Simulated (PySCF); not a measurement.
## Electronic structure of C₃H₁₀BFSi₂ in real space

The calculation's input:

```
{"job": {"kind": "uv", "xc": "B3LYP", "basis": "def2-SVPD", "nstates": 8, "ntriplets": 3}, "charge": 0, "multiplicity": 1}
F     -2.803708    -0.632693    -1.554050
C     -1.833403    -0.583541    -0.583971
C     -2.311719    -0.257356     0.800177
Si    -1.226905     1.132929     0.047815
B      0.610944     1.315153     0.572552
C      1.465664     0.088483     0.987671
Si     2.429999    -0.543435    -0.550599
H     -1.172419    -1.433786    -0.716921
H     -1.928361    -0.885641     1.591529
H     -3.376434    -0.100075     0.884533
H     -2.145336     2.125991    -0.517275
H      1.131406     2.369454     0.548518
H      0.890062    -0.761301     1.356503
H      2.226327     0.320071     1.734184
H      3.337390     0.494936    -1.042644
H      3.204985    -1.713037    -0.125568
H      1.494510    -0.924122    -1.610390
```

Launched as:

```sh
OMP_NUM_THREADS=1 python probes_run.py task.json out
```

Geometry: GFN2-xTB.

All numbers below come from B3LYP/def2-SVPD, SCF density, gas phase (PySCF).

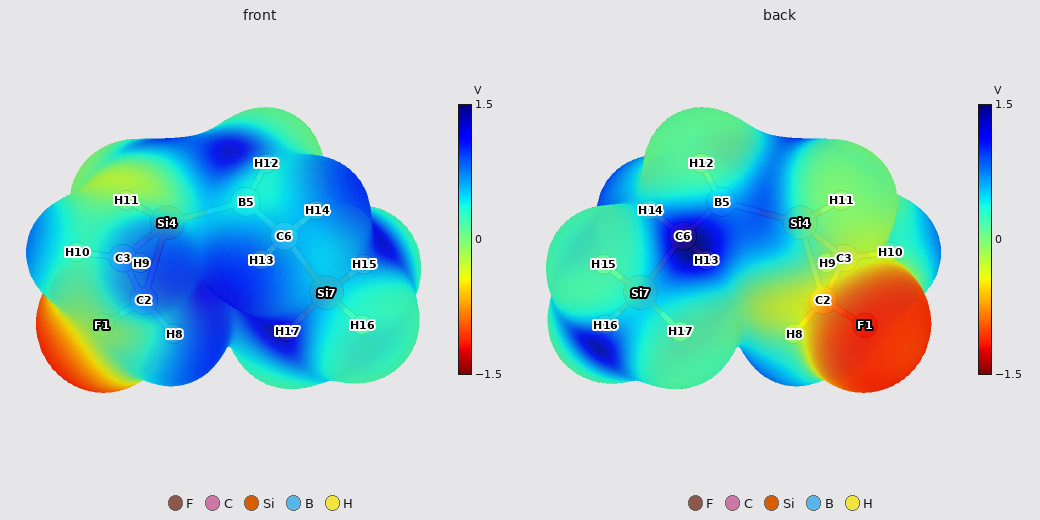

Figure 1. The molecular electrostatic potential painted on the density surface at 0.002 e/bohr³, seen from the front and from behind; the colour scale runs from red (negative) to blue (positive).

Q: Which sites attract a positive test charge, and which a negative one?

A: A positive charge is drawn to the negative regions and a negative charge to the positive ones. The most negative region (about −1.2 V) lies over F1, the most positive (about +1.4 V) over B5 and Si7.

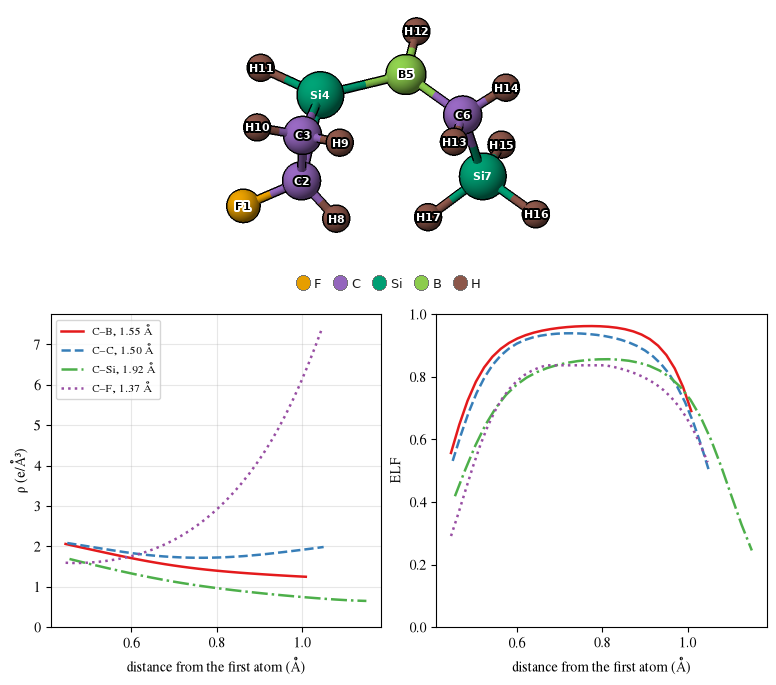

Figure 2. Electron density and ELF along straight lines between neighbouring atoms. The curves leave out the atomic cores. The structure is drawn too.

Q: What kind of bonding do the profiles show?

A: C–B (1.55 Å): ρ is about 1.4 e/Å³ halfway; the ELF peaks at about 0.95 between the atoms; localised, covalent bonding.
C–C (1.50 Å): ρ is about 1.7 e/Å³ halfway; the ELF peaks at about 0.95 between the atoms: localised, covalent bonding.
C–Si (1.92 Å): the density is about 0.78 e/Å³ at the midpoint; the ELF peaks at about 0.85 between the atoms (localised, covalent bonding).
C–F (1.37 Å): ρ at the midpoint is about 2.1 e/Å³, with its minimum of 1.6 e/Å³ about 0.5 Å from C; the ELF peaks at about 0.85 between the atoms; a shared but strongly polarised pair.

Time and hardware: the TDDFT B3LYP/def2-SVPD run behind this (17 atoms in its input) needed 94 s on one thread of Arm Neoverse N1, with a peak memory of 1 GiB. The host was shared with other jobs, which can slow a run.
